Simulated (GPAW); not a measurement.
## Geometry or basis: what sets the conductance of a Pd chain with one Cl atom in line

How well does a Pd chain with one Cl atom in line conduct once its atoms have relaxed, and how much do cheaper levels lose?

Main program and level: GPAW 26.7.0; GPAW LCAO, PAW setups; relaxation of the junction within the symmetry of its start, lead ends held, in the first sound run; inputs show where later runs differ.

### Step 1. The structure

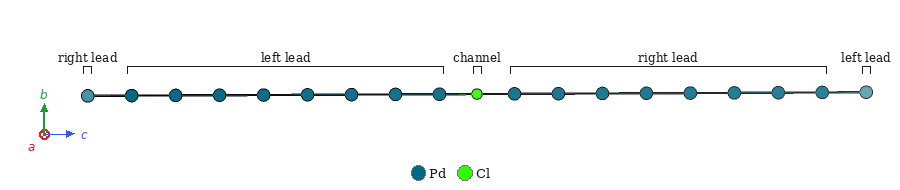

The starting structure, seen from the side, with the c axis across the page (palladium blue, chlorine green). Some periodic images of atoms are drawn too.

The cell holds 17 atoms: 16 Pd and 1 Cl. Cell: a = 9.000 Å, b = 9.000 Å, c = 41.767 Å, α = 90.0°, β = 90.0°, γ = 90.0°. Regions: left lead, 8 atoms (8 Pd); channel, 1 atom (1 Cl); right lead, 8 atoms (8 Pd). Vacuum lies along a and b. The structure is stacked along c, and the current runs across the ab planes.

### Step 2. Relaxation

Transmission follows bond lengths closely, so the atoms between the held lead ends are relaxed first, within whatever symmetry the start has.

File run.py:

```python
import json
from ase import Atoms
from ase.constraints import FixAtoms
from ase.optimize import BFGS
from gpaw import GPAW, FermiDirac

device = Atoms(
    ['Pd', 'Pd', 'Pd', 'Pd', 'Pd', 'Pd', 'Pd', 'Pd', 'Cl', 'Pd', 'Pd', 'Pd', 'Pd', 'Pd', 'Pd', 'Pd', 'Pd'],
    positions=[
        [4.50000, 4.50000, 1.25000],
        [4.50000, 4.50000, 3.75000],
        [4.50000, 4.50000, 6.25000],
        [4.50000, 4.50000, 8.75000],
        [4.50000, 4.50000, 11.25000],
        [4.50000, 4.50000, 13.75000],
        [4.50000, 4.50000, 16.25000],
        [4.50000, 4.50000, 18.75000],
        [4.50000, 4.50000, 20.88360],
        [4.50000, 4.50000, 23.01720],
        [4.50000, 4.50000, 25.51720],
        [4.50000, 4.50000, 28.01720],
        [4.50000, 4.50000, 30.51720],
        [4.50000, 4.50000, 33.01720],
        [4.50000, 4.50000, 35.51720],
        [4.50000, 4.50000, 38.01720],
        [4.50000, 4.50000, 40.51720]],
    cell=[[9.0, 0.0, 0.0], [0.0, 9.0, 0.0], [0.0, 0.0, 41.7672]],
    pbc=True)

device.set_constraint(FixAtoms([0, 1, 2, 3, 4, 5, 6, 10, 11, 12, 13, 14, 15, 16]))
device.calc = GPAW(mode='lcao', basis='dzp', xc='PBE', h=0.18,
                   kpts={'size': (1, 1, 2), 'gamma': True},
                   symmetry={'tolerance': 1e-3, 'extra_ids': [1, 1, 1, 1, 1, 1, 1, 0, 0, 0, 1, 1, 1, 1, 1, 1, 1]},
                   occupations=FermiDirac(0.1), maxiter=250,
                   mixer=dict(beta=0.1, nmaxold=8, weight=100.0),
                   convergence=dict(density=0.0001), txt='relax.txt')
path = []
opt = BFGS(device, maxstep=0.15)
opt.attach(lambda: path.append((device.get_potential_energy(), device.positions.tolist(), device.get_forces().tolist())))
relaxed = bool(opt.run(fmax=0.05, steps=50))
json.dump(dict(relaxed=relaxed, path=path, positions=device.positions.tolist(), moments=device.get_magnetic_moments().tolist(),
               forces=device.get_forces(apply_constraint=False).tolist()), open('result.json', 'w'))
```

The run is started by

```
OMP_NUM_THREADS=1 OPENBLAS_NUM_THREADS=1 python run.py
```

Output:

```text
Step          Energy          fmax
BFGS:    0      -15.035863        2.300909
BFGS:    1      -15.162392        1.530380
BFGS:    2      -15.271883        0.136481
BFGS:    3      -15.273025        0.027165
```

It took 14 min on 1 thread of Arm Neoverse V2, shared host; peak memory 2.3 GiB.

Relaxation path:

| step | energy less that of the first step (eV) | largest force (eV/Å) |
| --- | --- | --- |
| 1 | 0.0000 | 2.3009 |
| 2 | -0.1264 | 1.5304 |
| 3 | -0.2352 | 0.1365 |
| 4 | -0.2363 | 0.0272 |

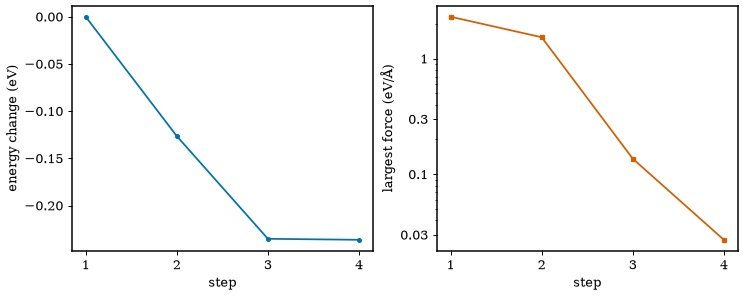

Energy and largest force along the relaxation.

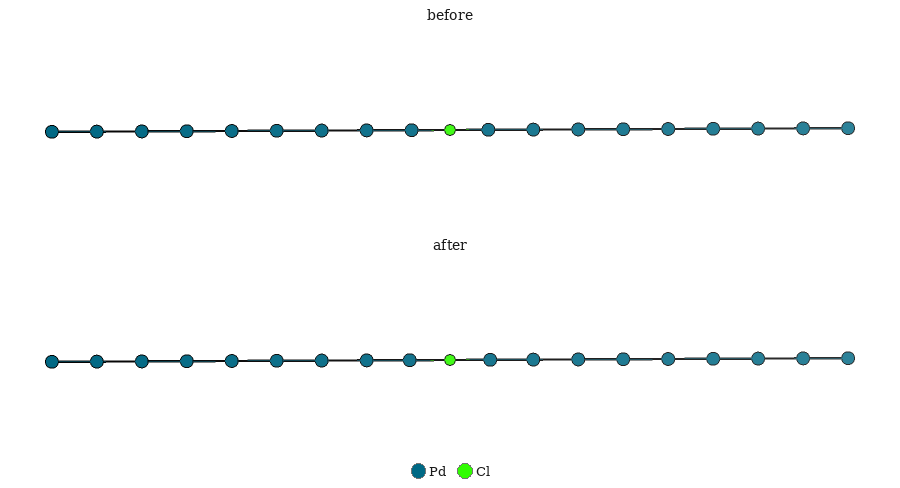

The structure before and after the relaxation, drawn at the same scale.

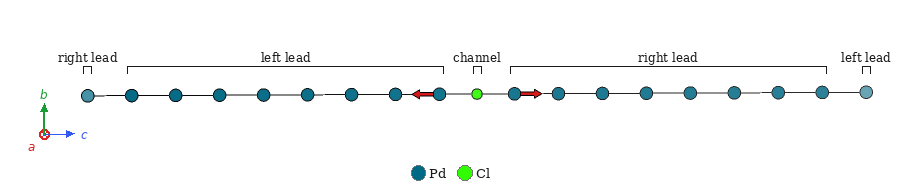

Displacements in the relaxation, exaggerated; the longest in the cell stands for 0.10 Å. Some periodic images of atoms are drawn too.

The atoms that moved most (Å):

| atom | dx | dy | dz | length |
| --- | --- | --- | --- | --- |
| Pd8 | 0.000 | 0.000 | -0.105 | 0.105 |
| Pd10 | 0.000 | 0.000 | 0.105 | 0.105 |

The relaxed structure:

```cif
data_structure
_symmetry_space_group_name_H-M 'P 1'
_symmetry_Int_Tables_number 1
_cell_length_a 9.0000
_cell_length_b 9.0000
_cell_length_c 41.7672
_cell_angle_alpha 90.000
_cell_angle_beta 90.000
_cell_angle_gamma 90.000
_cell_volume 3383.14
loop_
_atom_site_label
_atom_site_type_symbol
_atom_site_fract_x
_atom_site_fract_y
_atom_site_fract_z
_atom_site_occupancy
Pd1 Pd 0.50000 0.50000 0.02993 1
Pd2 Pd 0.50000 0.50000 0.08978 1
Pd3 Pd 0.50000 0.50000 0.14964 1
Pd4 Pd 0.50000 0.50000 0.20949 1
Pd5 Pd 0.50000 0.50000 0.26935 1
Pd6 Pd 0.50000 0.50000 0.32921 1
Pd7 Pd 0.50000 0.50000 0.38906 1
Pd8 Pd 0.50000 0.50000 0.44641 1
Cl9 Cl 0.50000 0.50000 0.50000 1
Pd10 Pd 0.50000 0.50000 0.55359 1
Pd11 Pd 0.50000 0.50000 0.61094 1
Pd12 Pd 0.50000 0.50000 0.67079 1
Pd13 Pd 0.50000 0.50000 0.73065 1
Pd14 Pd 0.50000 0.50000 0.79051 1
Pd15 Pd 0.50000 0.50000 0.85036 1
Pd16 Pd 0.50000 0.50000 0.91022 1
Pd17 Pd 0.50000 0.50000 0.97007 1
```

The relaxation lowered the energy of the cell by 0.236 eV (energies extrapolated to zero smearing; the optimiser's log prints free energies). The largest force left on a free atom is 0.027 eV/Å.

### Step 3. Double-zeta polarised basis

The script solves lead and junction separately, takes H and S in the orbital basis, and joins semi-infinite leads through their self-energies; the dzp basis is the working standard.

This step: GPAW LCAO, PAW setups; Landauer transmission from Green's functions with principal layers (ASE), zero bias (GPAW 26.7.0).

File run.py:

```python
import json
import numpy as np
from ase import Atoms
from ase.transport.calculators import TransportCalculator
from gpaw import GPAW, FermiDirac
from gpaw.lcao.tools import get_lcao_hamiltonian
from scipy.linalg import eigh

# The junction with lead layers at both ends, along the third cell vector
device = Atoms(
    ['Pd', 'Pd', 'Pd', 'Pd', 'Pd', 'Pd', 'Pd', 'Pd', 'Cl', 'Pd', 'Pd', 'Pd', 'Pd', 'Pd', 'Pd', 'Pd', 'Pd'],
    positions=[
        [4.50000, 4.50000, 1.25000],
        [4.50000, 4.50000, 3.75000],
        [4.50000, 4.50000, 6.25000],
        [4.50000, 4.50000, 8.75000],
        [4.50000, 4.50000, 11.25000],
        [4.50000, 4.50000, 13.75000],
        [4.50000, 4.50000, 16.25000],
        [4.50000, 4.50000, 18.64545],
        [4.50000, 4.50000, 20.88360],
        [4.50000, 4.50000, 23.12175],
        [4.50000, 4.50000, 25.51720],
        [4.50000, 4.50000, 28.01720],
        [4.50000, 4.50000, 30.51720],
        [4.50000, 4.50000, 33.01720],
        [4.50000, 4.50000, 35.51720],
        [4.50000, 4.50000, 38.01720],
        [4.50000, 4.50000, 40.51720]],
    cell=[[9.0, 0.0, 0.0], [0.0, 9.0, 0.0], [0.0, 0.0, 41.7672]],
    pbc=True)

# One principal layer of the lead: the first 5 atoms of the device
lead = Atoms(
    ['Pd', 'Pd', 'Pd', 'Pd', 'Pd'],
    positions=[
        [4.50000, 4.50000, 1.25000],
        [4.50000, 4.50000, 3.75000],
        [4.50000, 4.50000, 6.25000],
        [4.50000, 4.50000, 8.75000],
        [4.50000, 4.50000, 11.25000]],
    cell=[[9.0, 0.0, 0.0], [0.0, 9.0, 0.0], [0.0, 0.0, 12.5]],
    pbc=True)

settings = dict(mode='lcao', basis='dzp', xc='PBE', h=0.2,
                occupations=FermiDirac(0.1), maxiter=250,
                mixer=dict(beta=0.1, nmaxold=8, weight=100.0),
                convergence=dict(density=0.0001))
energies = np.arange(-2, 2 + 1e-9, 0.025)
eta = 0.0001
n1, n2 = 1, 1
# k and -k transmit alike, so half of the mesh across the current serves
mesh = [(i, j) for i in range(n1) for j in range(n2) if (i, j) <= (-i % n1, -j % n2)]
weights = np.array([1 if (i, j) == (-i % n1, -j % n2) else 2 for i, j in mesh]) / (n1 * n2)

# [... helper functions left out ...]
fermi_lead = ground_state(lead, (1, 1, 9), 'lead.txt')
fermi_device = ground_state(device, (1, 1, 2), 'device.txt')
# [... loop over the mesh left out, but for ...]
        # Shift the lead onto the potential of the device's first layer
        shift = ((H[:, 0, 0] - H0[:, 0, 0]) / S0[0, 0]).real.mean()
# [...]
kT = 8.617333e-5 * 300
bias = [0.1, 0.2, 0.5, 1.0, 1.5, 2.0]
# [... integrals and printing left out ...]
```

Output:

```text
basis functions: device 445, principal layer 135
Fermi level: lead -4.0202 eV, device -4.0370 eV; lead shifted by 0.0004 eV
largest coupling past the next layer 1.07e-04 eV, largest misfit of the first layer 0.053 eV
  E-E_F (eV)   T (one spin)  [channel counts left out]
    -2.000    1.4946e+00
    -1.975    1.4710e+00
    -1.950    1.4519e+00
    -1.925    1.4377e+00
    -1.900    1.4203e+00
    -1.875    1.4179e+00
    -1.850    1.4149e+00
    -1.825    1.4150e+00
    -1.800    1.4182e+00
    -1.775    1.4242e+00
    -1.750    1.4329e+00
    -1.725    1.4440e+00
    -1.700    1.4573e+00
    -1.675    1.4727e+00
    -1.650    1.4901e+00
    -1.625    1.5093e+00
[...]
1.825    1.7367e-01
     1.850    1.7486e-01
     1.875    1.7604e-01
     1.900    1.7722e-01
     1.925    1.7839e-01
     1.950    1.7955e-01
     1.975    1.8071e-01
     2.000    1.8187e-01
conductance at 300 K: 2.9287 G0 a cell; thermopower 5.027 uV/K
current from the zero-bias T(E) at 0.1 V: 22.516 uA
current from the zero-bias T(E) at 0.2 V: 43.519 uA
current from the zero-bias T(E) at 0.5 V: 87.877 uA
current from the zero-bias T(E) at 1.0 V: 144.38 uA
current from the zero-bias T(E) at 1.5 V: 196.61 uA
current from the zero-bias T(E) at 2.0 V: 246.26 uA
```

Elapsed: 5.2 min, on 1 thread; peak memory 1.7 GiB.

This step gave:

```yaml
conductance: 2.929 G₀
largest_coupling_past_the_next_principal_layer: 1.07e-4 eV
largest_misfit_of_the_first_principal_layer: 0.05343 eV
shift_that_aligns_the_lead: 3.94e-4 eV
basis_functions_of_the_junction: 445
basis_functions_of_a_principal_layer: 135
transmission_at_the_fermi_level_one_spin: 2.964
```

One spin. The transmission, zone mean by energy, zero at the Fermi level:

| energy (eV) | transmission, zone mean |
| --- | --- |
| -2.0000 | 1.49 |
| -1.7500 | 1.43 |
| -1.5000 | 1.63 |
| -1.2500 | 1.97 |
| -1.0000 | 2.32 |
| -0.7500 | 2.52 |
| -0.5000 | 2.57 |
| -0.2500 | 2.88 |
| 0.0000 | 2.96 |
| 0.2500 | 0.286 |
| 0.5000 | 0.143 |
| 0.7500 | 0.129 |
| 1.0000 | 0.134 |
| 1.2500 | 0.145 |
| 1.5000 | 0.158 |
| 1.7500 | 0.170 |
| 2.0000 | 0.182 |

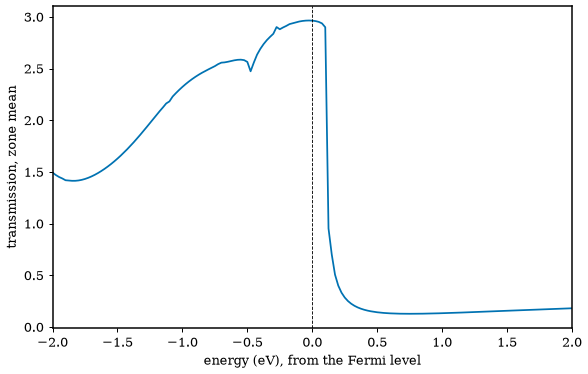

Transmission, zone mean against energy.

Not self-consistent under bias; the bias window is split evenly. The current through one cell, from the zero-bias transmission by bias:

| bias (V) | current through one cell, from the zero-bias transmission (μA) |
| --- | --- |
| 0.100 | 22.5 |
| 0.200 | 43.5 |
| 0.500 | 87.9 |
| 1.000 | 144 |
| 1.500 | 197 |
| 2.000 | 246 |

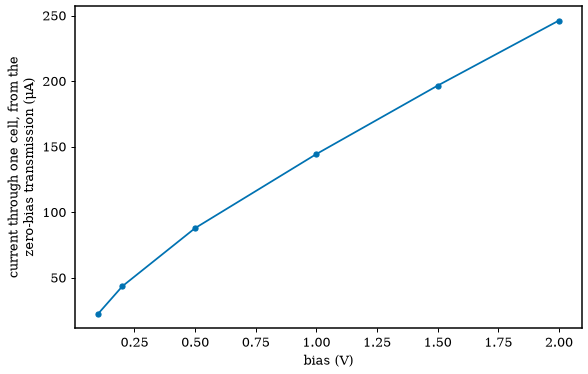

Current through one cell, from the zero-bias transmission, plotted against bias.

The transmission of the three most open eigenchannels by energy, zero at the Fermi level:

| energy (eV) | channel 1 | channel 2 | channel 3 |
| --- | --- | --- | --- |
| -2.000 | 0.525 | 0.485 | 0.485 |
| -1.500 | 0.579 | 0.525 | 0.525 |
| -1.000 | 0.793 | 0.793 | 0.737 |
| -0.500 | 0.907 | 0.907 | 0.751 |
| 0.000 | 0.995 | 0.995 | 0.966 |
| 0.500 | 0.143 | 1.1e-6 | 0 |
| 1.000 | 0.134 | 1.1e-6 | 0 |
| 1.500 | 0.158 | 1.2e-6 | 0 |
| 2.000 | 0.182 | 1.3e-6 | 0 |

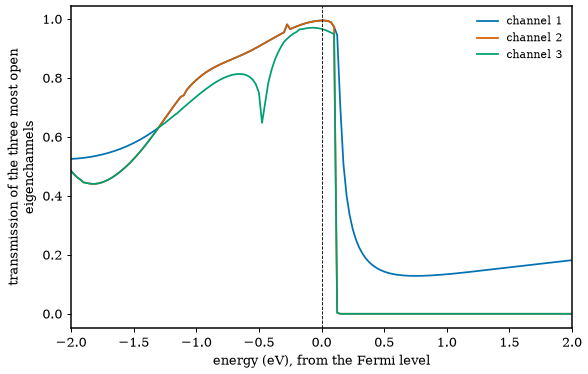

Transmission of the three most open eigenchannels, plotted against energy.

Couplings past the next layer reach 1.1e-4 eV, small enough to drop; the matrix elements of the cell's first layer differ from the bulk lead's by up to 0.053 eV. That layer keeps its own values in the calculation, and only beyond it is the lead taken as perfect. The Fermi levels of lead and junction count from different zeros of potential, one for each periodic cell; with both set to zero, the small remaining shift is what aligns them. By hand: G = 2.929 × 77.48 μS = 227 μS, a resistance of 4.41 kΩ; at 0.1 V a linear junction would pass 22.7 μA, and the integral over the bias window gives 22.5 μA.

### Step 4. Single-zeta polarised basis

One radial function a shell plus polarisation makes the matrices smaller; the question is what that costs.

run.py: that of step 3 with these lines changed.

```diff
@@ -44,3 +44,3 @@
 
-settings = dict(mode='lcao', basis='dzp', xc='PBE', h=0.2,
+settings = dict(mode='lcao', basis='szp(dzp)', xc='PBE', h=0.2,
                 occupations=FermiDirac(0.1), maxiter=250,
```

Output:

```text
basis functions: device 249, principal layer 75
Fermi level: lead -4.1832 eV, device -4.2280 eV; lead shifted by -0.0005 eV
largest coupling past the next layer 1.09e-04 eV, largest misfit of the first layer 0.028 eV
  E-E_F (eV)   T (one spin)  [channel counts left out]
    -2.000    1.7735e+00
    -1.975    1.7542e+00
    -1.950    1.7395e+00
    -1.925    1.7289e+00
    -1.900    1.7223e+00
    -1.875    1.7195e+00
    -1.850    1.7201e+00
    -1.825    1.7241e+00
    -1.800    1.7312e+00
    -1.775    1.7414e+00
    -1.750    1.7544e+00
    -1.725    1.7702e+00
    -1.700    1.7886e+00
    -1.675    1.8096e+00
    -1.650    1.8330e+00
    -1.625    1.8587e+00
[...]
1.825    1.2380e-01
     1.850    1.2485e-01
     1.875    1.2589e-01
     1.900    1.2693e-01
     1.925    1.2797e-01
     1.950    1.2900e-01
     1.975    1.3003e-01
     2.000    1.3105e-01
conductance at 300 K: 2.4944 G0 a cell; thermopower 38.57 uV/K
current from the zero-bias T(E) at 0.1 V: 18.532 uA
current from the zero-bias T(E) at 0.2 V: 34.172 uA
current from the zero-bias T(E) at 0.5 V: 72.681 uA
current from the zero-bias T(E) at 1.0 V: 132.3 uA
current from the zero-bias T(E) at 1.5 V: 190.62 uA
current from the zero-bias T(E) at 2.0 V: 246.81 uA
```

Run time: 2.9 min. Hardware: 1 thread; peak memory 1.6 GiB.

This step gave:

- conductance: 2.494 G₀
- largest coupling past the next principal layer: 1.09e-4 eV
- largest misfit of the first principal layer: 0.02839 eV
- shift that aligns the lead: -5.21e-4 eV
- basis functions of the junction: 249
- basis functions of a principal layer: 75
- transmission at the Fermi level (one spin): 2.918

One spin. Transmission, zone mean against energy, zero at the Fermi level:

| energy (eV) | transmission, zone mean |
| --- | --- |
| -2.000 | 1.77 |
| -1.800 | 1.73 |
| -1.600 | 1.89 |
| -1.400 | 2.17 |
| -1.200 | 2.48 |
| -1.000 | 2.72 |
| -0.800 | 2.86 |
| -0.600 | 2.94 |
| -0.400 | 2.96 |
| -0.200 | 2.99 |
| -0.175 | 2.99 |
| 0.000 | 2.92 |
| 0.200 | 0.208 |
| 0.400 | 0.106 |
| 0.600 | 0.0852 |
| 0.800 | 0.0831 |
| 1.000 | 0.0881 |
| 1.200 | 0.0960 |
| 1.400 | 0.105 |
| 1.600 | 0.114 |
| 1.800 | 0.123 |
| 2.000 | 0.131 |

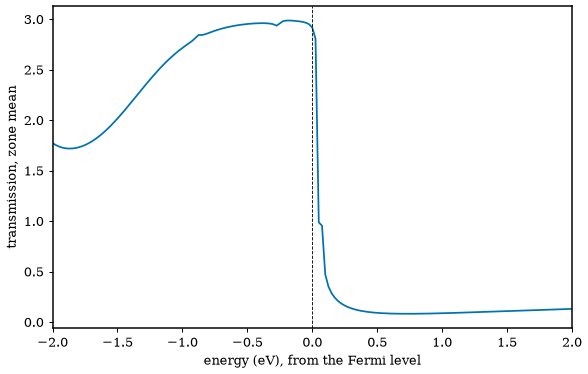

Transmission, zone mean, plotted against energy.

Not self-consistent under bias; the bias window is split evenly. Table of current through one cell, from the zero-bias transmission by bias:

| bias (V) | current through one cell, from the zero-bias transmission (μA) |
| --- | --- |
| 0.100 | 18.5 |
| 0.200 | 34.2 |
| 0.500 | 72.7 |
| 1.000 | 132 |
| 1.500 | 191 |
| 2.000 | 247 |

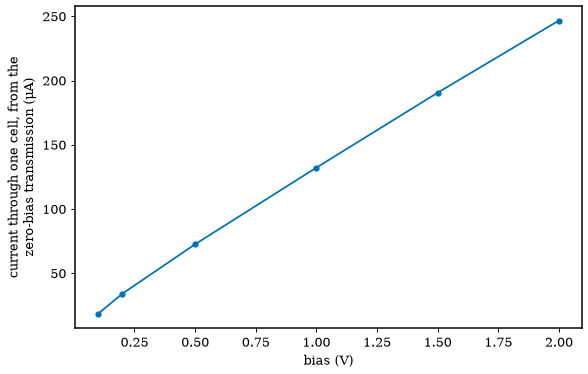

Current through one cell, from the zero-bias transmission against bias.

The transmission of the three most open eigenchannels by energy, zero at the Fermi level:

| energy (eV) | channel 1 | channel 2 | channel 3 |
| --- | --- | --- | --- |
| -2.000 | 0.602 | 0.602 | 0.570 |
| -1.500 | 0.686 | 0.686 | 0.644 |
| -1.000 | 0.941 | 0.941 | 0.833 |
| -0.500 | 0.992 | 0.992 | 0.970 |
| 0.000 | 0.994 | 0.960 | 0.960 |
| 0.500 | 0.0918 | 4.5e-8 | 0 |
| 1.000 | 0.0881 | 4.9e-8 | 0 |
| 1.500 | 0.110 | 5.3e-8 | 0 |
| 2.000 | 0.131 | 5.7e-8 | 0 |

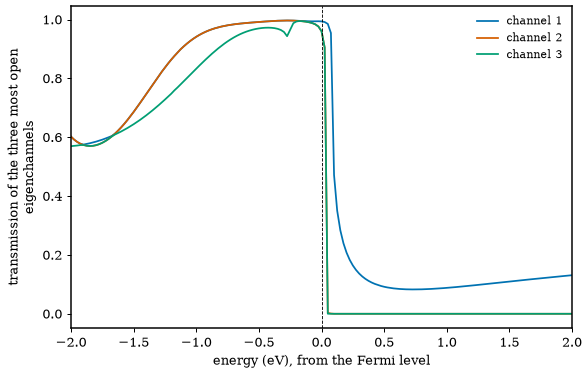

Transmission of the three most open eigenchannels, plotted against energy.

The conductance, 2.49 G₀, lies 15 % below that of the dzp run.

### Step 5. Minimal basis

One function for each valence shell of the setup, as for a first survey of a large system.

run.py: that of step 4 with these lines changed.

```diff
@@ -44,3 +44,3 @@
 
-settings = dict(mode='lcao', basis='szp(dzp)', xc='PBE', h=0.2,
+settings = dict(mode='lcao', basis='sz(dzp)', xc='PBE', h=0.2,
                 occupations=FermiDirac(0.1), maxiter=250,
```

Output:

```text
basis functions: device 196, principal layer 60
Fermi level: lead -4.1979 eV, device -4.2339 eV; lead shifted by -0.0007 eV
largest coupling past the next layer 1.09e-04 eV, largest misfit of the first layer 0.022 eV
  E-E_F (eV)   T (one spin)  [channel counts left out]
    -2.000    1.4801e+00
    -1.975    1.4632e+00
    -1.950    1.4504e+00
[...]
1.975    1.4849e-01
     2.000    1.4973e-01
conductance at 300 K: 2.6867 G0 a cell; thermopower 26.42 uV/K
current from the zero-bias T(E) at 0.1 V: 20.085 uA
current from the zero-bias T(E) at 0.2 V: 36.874 uA
current from the zero-bias T(E) at 0.5 V: 75.806 uA
current from the zero-bias T(E) at 1.0 V: 133.75 uA
current from the zero-bias T(E) at 1.5 V: 189.6 uA
current from the zero-bias T(E) at 2.0 V: 242.15 uA
```

Run time: 2.3 min. Hardware: 1 thread; peak memory 1.5 GiB.

This step gave:

```
conductance                                 : 2.687 G₀
largest misfit of the first principal layer : 0.02222 eV
shift that aligns the lead                  : -7.35e-4 eV
basis functions of the junction             : 196
basis functions of a principal layer        : 60
transmission at the Fermi level (one spin)  : 2.951
```

One spin. Transmission, zone mean against energy, zero at the Fermi level:

| energy (eV) | transmission, zone mean |
| --- | --- |
| -2.000 | 1.48 |
| -1.800 | 1.45 |
| -1.600 | 1.59 |
| -1.400 | 1.87 |
| -1.200 | 2.20 |
| -1.000 | 2.49 |
| -0.800 | 2.70 |
| -0.600 | 2.81 |
| -0.400 | 2.86 |
| -0.200 | 2.98 |
| -0.125 | 2.99 |
| 0.000 | 2.95 |
| 0.200 | 0.218 |
| 0.400 | 0.110 |
| 0.600 | 0.0888 |
| 0.800 | 0.0879 |
| 1.000 | 0.0947 |
| 1.200 | 0.105 |
| 1.400 | 0.116 |
| 1.600 | 0.128 |
| 1.800 | 0.139 |
| 2.000 | 0.150 |

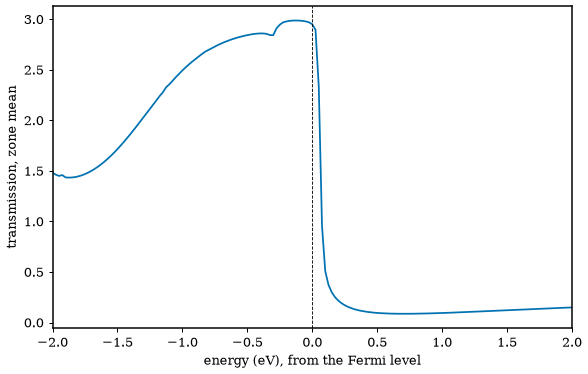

Transmission, zone mean against energy.

The conductance, 2.69 G₀, lies 8.3 % below that of the dzp run.

[end of part 1 of 2]

[Logs are printed without paths, hosts, clocks, repeated set-up lines and the standing remarks that a program may print on its own settings, such as how far it seeks lower states.]

[Hosts, paths, dates, database ids (printed as entryN), source tags and the programs' standing remarks are cut or masked in the printed files.]
